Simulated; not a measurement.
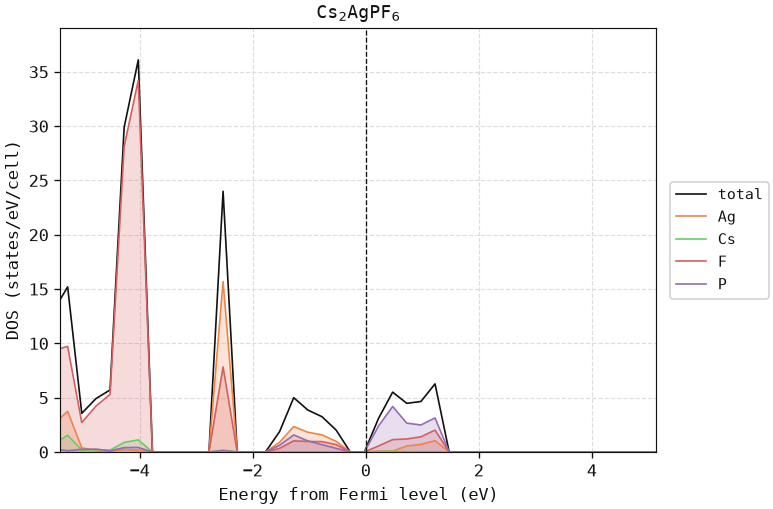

Write a caption that states what the plot shows.

Density of states of Cs2AgPF6, space group Fm-3m, 10 atoms in the cell, a structure borrowed from another compound. Level of theory: DFT with r2SCAN, PAW plane waves, no spin polarisation, 5×5×5 k mesh. Energies are counted from the Fermi level, put mid-gap where there is a gap. The partial curves are projected on Löwdin-orthogonalised atomic shells.

There is a gap; over the k points computed it is 0.26 eV. By projected weight, the top eV of the valence band is Ag (50 %), F (30 %) and P (20 %); the bottom eV of the conduction band is P (65 %) and F (25 %). The upper group of valence states starts about 1.4 eV under the valence-band top (which lies at −0.1 eV on this axis), with a gap beneath it; it holds about 4 electrons a cell. The tallest peak in the window is at −4.0 eV; by projected weight it is F almost alone.

The structure was built from a prototype or by substitution, so it need not be a known phase. The atoms aren't at rest in this cell (largest force 2.6 eV/Å), so the relaxed material can differ.

The run behind this (10 atoms in its input) took 66 s (wall time) on one thread (processor not recorded). The program was a development build.
